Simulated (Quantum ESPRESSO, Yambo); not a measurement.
# A GW run on Ti2CO2 (MXene monolayer) in Yambo, with inputs changed

What do changed inputs do to GW on Ti2CO2 (MXene monolayer)?

Program: Yambo 5.3.0. Level of theory: PBE and many-body steps on it, plane waves. Results are calculated unless marked as measured.

## 1. Starting point

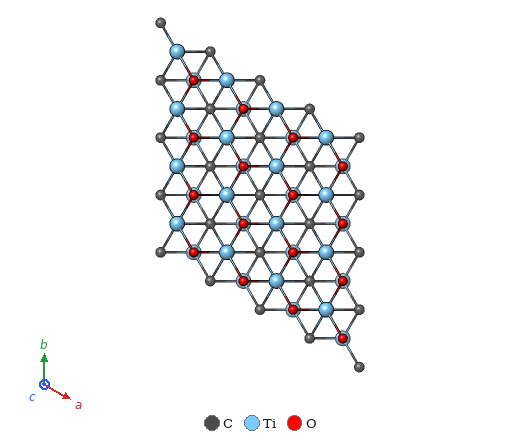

The starting structure, seen from above (carbon dark grey, titanium blue, oxygen red). 4×4×1 cells are drawn. Some periodic images of atoms are drawn too.

The cell holds 5 atoms: 1 C, 2 Ti and 2 O. Cell: a = 3.029 Å, b = 3.029 Å, c = 18.000 Å, α = 90.0°, β = 90.0°, γ = 120.0°. Vacuum lies along c.

Coordinates:

```xyz
5
Lattice="3.0291 0.0000 0.0000 -1.5146 2.6233 0.0000 0.0000 0.0000 18.0000" Properties=species:S:1:pos:R:3
C     0.0000    0.0000    9.0000
Ti    0.0000    1.7489   10.3068
Ti    1.5146    0.8744    7.6932
O     1.5146    0.8744   11.2105
O     0.0000    1.7489    6.7895
```

The structure was relaxed with PBE. The runs that relaxed it are not among those shown.

## 2. Base

This step: Yambo 5.3.0; G0W0 on PBE, plane waves, norm-conserving pseudopotentials.

Now the one-shot GW correction: screening in the RPA, then the self-energy of the levels asked for.

File gw2.in:

```
HF_and_locXC
gw0
dyson
ppa
em1d
rim_cut
rim_w
RandQpts= 3000000
RandGvec= 100 RL
CUTGeo= "slab z"
RandGvecW= 9 RL
EXXRLvcs= 76 Ry
VXCRLvcs= 304 Ry
Chimod= "HARTREE"
% BndsRnXp
 1 | 108 |
%
NGsBlkXp= 8 Ry
% LongDrXp
 1 | 1 | 0 |
%
% GbndRnge
 1 | 108 |
%
DysSolver= "n"
ExtendOut
PPAPntXp= 27.21138 eV
% QPkrange
 1 | 1 | 19 | 22 |
 5 | 5 | 19 | 22 |
%
```

Command:

```
$ OMP_NUM_THREADS=1 mpirun -n 8 yambo -F gw2.in -J gw2 -C gw2 > gw2.log
```

The log of the run:

```text
 Yambo, version 5.3.0

 [02] CORE Variables Setup
 =========================

  [... cell, symmetries and grids as in the set-up ...]

  [02.05] Energies & Occupations
  ==============================

  [X] === General ===
  [X] Electronic Temperature                        :  0.000000  0.000000 [eV K]
  [X] Bosonic    Temperature                        :  0.000000  0.000000 [eV K]
  [X] Finite Temperature mode                       : no
  [X] El. density                                   :  0.27965E+24 [cm-3]
  [X] Fermi Level                                   :  0.788688 [eV]

  [X] === Gaps and Widths ===
  [X] Conduction Band Min                           :  0.359985 [eV]
  [X] Valence Band Max                              :  0.000000 [eV]
  [X] Filled Bands                                  :  20
  [X] Empty Bands                                   :   21  210
  [X] Direct Gap                                    :  0.649931 [eV]
  [X] Direct Gap localized at k                     :  1
  [X] Indirect Gap                                  :  0.359985 [eV]
  [X] Indirect Gap between kpts                     :   1   5
  [X] Last valence band width                       :  2.814646 [eV]
  [X] 1st conduction band width                     :  0.789666 [eV]

 [03] Transferred momenta grid and indexing
 ==========================================

 IBZ Q-points                                      :  12
 BZ  Q-points                                      :   81

 K/Q-points units:
 rlu = crystal or reduced units; cc = cartesian coordinates; iku = interal k-units

 Q [ 1]         [rlu]:  0.000000  0.000000  0.000000
 Q [ 2]         [rlu]: -0.30039E-17  0.11111       0.0000
 Q [ 3]         [rlu]: -0.60078E-17  0.22222       0.0000
 Q [ 4]         [rlu]: -0.90117E-17  0.33333       0.0000
 Q [ 5]         [rlu]: -0.12016E-16  0.44444       0.0000
 Q [ 6]         [rlu]:  0.111111  0.111111  0.000000
 Q [ 7]         [rlu]:  0.111111  0.222222  0.000000
 Q [ 8]         [rlu]:  0.111111  0.333333  0.000000
 Q [ 9]         [rlu]:  0.111111  0.444444  0.000000
 Q [10]         [rlu]:  0.222222  0.222222  0.000000
 Q [11]         [rlu]:  0.222222  0.333333  0.000000
 Q [12]         [rlu]:  0.333333  0.333333  0.000000

 [04] Coloumb potential Random Integration (RIM)
 ===============================================

 Performing RIM of v_slab

  [04.01] RIM initialization
  ==========================

  * Diagonal components only detected *

  8 x (sBL volume)        :  0.025381 [a.u.]
  sBZ random points       :  3000000
  Points outside the sBZ  :  24000829
  RL volume               :  0.256982 [a.u.]
  Integrated volume       :  0.256974 [a.u.]

  [04.02] RIM integrals
  =====================

  Gamma point sphere radius             :  0.033067 [a.u.]
  Points outside the sphere             :  2398884
  [Int_sBZ(q=0) 1/q^2]*(Vol_sBZ)^(-1/3) =:  7.501542
                                 should be <:  7.795600

  Summary of Coulomb integrals for non-metallic bands |Q|[au] RIM/Bare

  Q [1] 0.100000E-4 0.962279 * Q [2] 0.140828 1.003926
  Q [6] 0.243922 1.026489 * Q [3] 0.281656 1.024712
  Q [7] 0.372596 1.018044 * Q [4] 0.422485 1.014796
  Q [10] 0.487843 1.011456 * Q [8] 0.507763 1.010639
  Q [5] 0.563313 1.008724 * Q [11] 0.613856 1.007362
  Q [9] 0.645356 1.006671 * Q [12] 0.731765 1.005179
  Non-periodic chartesian directions : none
  Optical renormalization            :  34.01507 [au]
  Polarizability dimension           : length

 [05] Coloumb potential CutOffslab
 =================================

 Cut directionsZ
 Slab Cutoff:Z
 Symmetry test passed : yes

 [06] Dipoles
 ============

  [06.01] Setup: observables and procedures
  =========================================

  [WARNING] [x,Vnl] slows the Dipoles computation. To neglect it rename the ns.kb_pp file

 [07] Dynamic Dielectric Matrix (PPA)
 ====================================

 [SLK-Inversion]  Pools        :  2
 [SLK-Inversion]  BLACS grid   :  2  2

[...]
BZ energy Double Grid                            : no
  BZ energy DbGd points                            : 0
  BZ Q point size factor                           : -1.000000
  X Optical Averaged directions                    : none

 [08] Local Exchange-Correlation + Non-Local Fock
 ================================================

 [VXC] Plane waves :   86337
 [EXS] Plane waves :  10745

 QP @ state[ 1 ] K range:  1  1
 QP @ state[ 1 ] b range:  19  22
 QP @ state[ 2 ] K range:   5   5
 QP @ state[ 2 ] b range:  19  22

 [xc] Functional : Perdew, Burke & Ernzerhof(X)+Perdew, Burke & Ernzerhof(C)
 [xc] LIBXC used to calculate xc functional
  PP Number of Atomic Species                      :  3
  NLCC RL compoments                               :   86337
  PP Number of Atomic Species                      :  3
  NLCC RL compoments                               :   86337

 [xc] E_xc :  -23.30787 [Ha]
      E_xc :  -46.61575 [Ry]

  Local XC kind (lXC) : Perdew, Burke & Ernzerhof(X)+Perdew, Burke & Ernzerhof(C)
  Non-Local XC kind (nlXC) : Hartree-Fock

  Corrections @ K [1] :  [eV]
 <19|nlXC|19> = -18.33293 -0.18134E-17 <19|lXC|19> = -17.47695  0.000000
 <20|nlXC|20> = -18.33293  0.68642E-17 <20|lXC|20> = -17.47695  0.000000
 <21|nlXC|21> = -12.84334  0.26556E-17 <21|lXC|21> = -19.73059  0.000000
 <22|nlXC|22> = -12.84335 -0.27209E-17 <22|lXC|22> = -19.73059 -0.75527E-15

  Corrections @ K [5] :  [eV]
 <19|nlXC|19> = -19.71476  0.57288E-17 <19|lXC|19> = -16.93798 -0.47204E-16
 <20|nlXC|20> = -18.40304  0.15666E-16 <20|lXC|20> = -16.60656 -0.43332E-16
 <21|nlXC|21> = -13.15493  0.44596E-18 <21|lXC|21> = -18.77189  0.000000
 <22|nlXC|22> = -12.24535  0.56936E-18 <22|lXC|22> = -20.26081  0.000000

 [09] Dyson equation: Newton solver
 ==================================

  [09.01] RIM-W interpolation
  ===========================

  [WARNING] RIM-W works only for 2D semiconductors with slab cutoff
  Found compatible q grid: 2D
  q_min[ 1 ]:  0.11111      0.31452E-11   0.0000     [rlu]
   0.111111  0.055556  0.000000 [iku]
  q_min[ 2 ]:  0.26210E-11  0.11111       0.0000     [rlu]
   0.11092E-10  0.11111       0.0000     [iku]
  G-vectors :   9
  G-vectors loaded:   63
  Number of interpolated frequencies:  2

  Evaluating coefficients q = 0
  Evaluating coefficients q = 0

  [09.02] RIM-W integrals
  =======================

  8 x (sBL volume)        :  0.025381 [a.u.]
  sBZ random points       :  3000000
  Points outside the sBZ  :  24000829
  RL volume               :  0.256982 [a.u.]
  Integrated volume       :  0.256974 [a.u.]

  [09.03] RIM integrals
  =====================

  Comparison between head Wc = W - v averages: < Wc > [au] RIM-W/RIM

   < -Wc [Q = 1] > 0.372476E-1 0.112318E-3 * < -Wc [Q = 2] > 0.004755 0.004617
   < -Wc [Q = 3] > 0.901262E-3 0.884568E-3 * < -Wc [Q = 4] > 0.321095E-3 0.318129E-3
   < -Wc [Q = 5] > 0.151886E-3 0.151087E-3 * < -Wc [Q = 6] > 0.001295 0.001265
   < -Wc [Q = 7] > 0.443738E-3 0.438891E-3 * < -Wc [Q = 8] > 0.199591E-3 0.198421E-3
   < -Wc [Q = 9] > 0.105573E-3 0.105180E-3 * < -Wc [Q = 10] > 0.221732E-3 0.220375E-3
   < -Wc [Q = 11] > 0.120785E-3 0.120318E-3 * < -Wc [Q = 12] > 0.744763E-4 0.742576E-4

  Comparison between head Wc = W - v averages: < Wc > [au] RIM-W/RIM

   < -Wc [G = 1,G`=0] > 0.372476E-1 0.112318E-3 * < -Wc [G = 2,G`=0] >-0.001766 0.000000
   < -Wc [G = 3,G`=0] >-0.001766 0.000000 * < -Wc [G = 4,G`=0] > 0.214543E-4  0.00000
   < -Wc [G = 5,G`=0] > 0.214589E-4  0.00000 * < -Wc [G = 6,G`=0] > 0.114869E-3  0.00000
   < -Wc [G = 7,G`=0] > 0.114865E-3  0.00000 * < -Wc [G = 8,G`=0] >-0.229472E-4  0.00000
   < -Wc [G = 9,G`=0] >-0.229478E-4  0.00000

 [10] G0W0 (W PPA)
 =================

 [  GW  ] Bands range     :    1  108
 [GW/PPA] G damping       :  0.100000 [eV]

 QP @ state[ 1 ] K range:  1  1
 QP @ state[ 1 ] b range:  19  22
 QP @ state[ 2 ] K range:   5   5
 QP @ state[ 2 ] b range:  19  22

  Sc/G bands                                       :    1  108
  Sc/G damping                                     :  0.100000 ev
  Sc bands terminator                              : no
  Sx RL components                                 :  10745

  QP @ state[ 1 ] K range                          :  1  1
  QP @ state[ 1 ] b range                          :  19  22
  QP @ state[ 2 ] K range                          :   5   5
  QP @ state[ 2 ] b range                          :  19  22
  GF energies kind                                 : Perdew, Burke & Ernzerhof(X)+Perdew, Burke & Ernzerhof(C)
  GF WF`s kind                                     : Perdew, Burke & Ernzerhof(X)+Perdew, Burke & Ernzerhof(C)
  Xs energies kind                                 : Perdew, Burke & Ernzerhof(X)+Perdew, Burke & Ernzerhof(C)
  Xs WF`s kind                                     : Perdew, Burke & Ernzerhof(X)+Perdew, Burke & Ernzerhof(C)

 [14] Game Over & Game summary
```

Wall time 6.3 min (8 MPI ranks of Intel Xeon at 2.60GHz (Ice Lake), shared host); peak memory 6.9 GiB; 50 min of CPU time.

This step gave:

* G0W0 gap on the points computed: 1.110 eV
* starting gap on the mesh: 0.3600 eV
* k of the valence top: 0, 0, 0
* k of the conduction bottom: 0, 0.4444, 0
* least direct G0W0 gap on the computed points: 1.592 eV
* Z at the valence top: 0.7093
* Z at the conduction bottom: 0.6987

The gap on the mesh goes from 0.36 eV to 1.11 eV, a correction of +0.75 eV.

## 3. Core charge in Vxc

gw6.in, as its differences from gw2.in of step 2:

```diff
@@ -31 +31,2 @@
 %
+UseNLCC
```

Command:

```
$ OMP_NUM_THREADS=1 mpirun -n 8 yambo -F gw6.in -J gw6,gw2_W -C gw6 > gw6.log
```

The log of the run:

```text
 Yambo, version 5.3.0

 [02] CORE Variables Setup
 =========================

  [... cell, symmetries and grids as in the set-up ...]

  [02.05] Energies & Occupations
  ==============================

  [X] === General ===
  [X] Electronic Temperature                        :  0.000000  0.000000 [eV K]
  [X] Bosonic    Temperature                        :  0.000000  0.000000 [eV K]
  [X] Finite Temperature mode                       : no
  [X] El. density                                   :  0.27965E+24 [cm-3]
  [X] Fermi Level                                   :  0.788688 [eV]

  [X] === Gaps and Widths ===
  [X] Conduction Band Min                           :  0.359985 [eV]
  [X] Valence Band Max                              :  0.000000 [eV]
  [X] Filled Bands                                  :  20
  [X] Empty Bands                                   :   21  210
  [X] Direct Gap                                    :  0.649931 [eV]
  [X] Direct Gap localized at k                     :  1
  [X] Indirect Gap                                  :  0.359985 [eV]
  [X] Indirect Gap between kpts                     :   1   5
  [X] Last valence band width                       :  2.814646 [eV]
  [X] 1st conduction band width                     :  0.789666 [eV]

 [03] Transferred momenta grid and indexing
 ==========================================

 IBZ Q-points                                      :  12
 BZ  Q-points                                      :   81

 K/Q-points units:
 rlu = crystal or reduced units; cc = cartesian coordinates; iku = interal k-units

 Q [ 1]         [rlu]:  0.000000  0.000000  0.000000
 Q [ 2]         [rlu]: -0.30039E-17  0.11111       0.0000
 Q [ 3]         [rlu]: -0.60078E-17  0.22222       0.0000
[...]
Q [ 8]         [rlu]:  0.111111  0.333333  0.000000
 Q [ 9]         [rlu]:  0.111111  0.444444  0.000000
 Q [10]         [rlu]:  0.222222  0.222222  0.000000
 Q [11]         [rlu]:  0.222222  0.333333  0.000000
 Q [12]         [rlu]:  0.333333  0.333333  0.000000

 [04] Coloumb potential Random Integration (RIM)
 ===============================================

 Summary of Coulomb integrals for non-metallic bands |Q|[au] RIM/Bare

 Q [1] 0.100000E-4 0.962279 * Q [2] 0.140828 1.003926
 Q [6] 0.243922 1.026489 * Q [3] 0.281656 1.024712
 Q [7] 0.372596 1.018044 * Q [4] 0.422485 1.014796
 Q [10] 0.487843 1.011456 * Q [8] 0.507763 1.010639
 Q [5] 0.563313 1.008724 * Q [11] 0.613856 1.007362
 Q [9] 0.645356 1.006671 * Q [12] 0.731765 1.005179
 Non-periodic chartesian directions : none
 Optical renormalization            :  34.01507 [au]
 Polarizability dimension           : length

 [05] Coloumb potential CutOff slab z
 ====================================

 [06] Dipoles
 ============

  [06.01] Setup: observables and procedures
  =========================================

 [07] Dynamic Dielectric Matrix (PPA)
 ====================================

  Sc/G bands                                       :    1  108
  Sc/G damping                                     :  0.100000 ev
  Sc bands terminator                              : no
  Sx RL components                                 :  10745

  QP @ state[ 1 ] K range                          :  1  1
  QP @ state[ 1 ] b range                          :  19  22
  QP @ state[ 2 ] K range                          :   5   5
  QP @ state[ 2 ] b range                          :  19  22
  GF energies kind                                 : Perdew, Burke & Ernzerhof(X)+Perdew, Burke & Ernzerhof(C)
  GF WF`s kind                                     : Perdew, Burke & Ernzerhof(X)+Perdew, Burke & Ernzerhof(C)
  Xs energies kind                                 : Perdew, Burke & Ernzerhof(X)+Perdew, Burke & Ernzerhof(C)
  Xs WF`s kind                                     : Perdew, Burke & Ernzerhof(X)+Perdew, Burke & Ernzerhof(C)

 [14] Game Over & Game summary
```

Elapsed: 96 s, on 8 MPI ranks; peak memory 7 GiB; 13 min of CPU time.

This step gave:

```
G0W0 gap on the points computed              : 0.9975 eV
starting gap on the mesh                     : 0.3600 eV
k of the valence top                         : 0, 0, 0
k of the conduction bottom                   : 0, 0.4444, 0
least direct G0W0 gap on the computed points : 1.470 eV
Z at the valence top                         : 0.7093
Z at the conduction bottom                   : 0.6987
```

Against G0W0 in Yambo (9×9×1 mesh, 108 bands, screening to 108.8 eV, Godby-Needs plasmon pole), the gap moves by −0.112 eV.

(Part 1 of 2 ends here.)

[Paths, hosts, dates, memory and timing lines, banners, echoed tables and standing remarks are left out of the program output.]

[Logs are printed without paths, hosts, clocks, repeated set-up lines and the standing remarks that a program may print on its own settings, such as how far it seeks lower states.]

[Runs of the session that timed out or met a known fault of the program may be left out.]

[Hosts, paths, dates, database ids (printed as entryN), source tags and the programs' standing remarks are cut or masked in the printed files.]

[This study's Quantum ESPRESSO runs used version 7.5.]
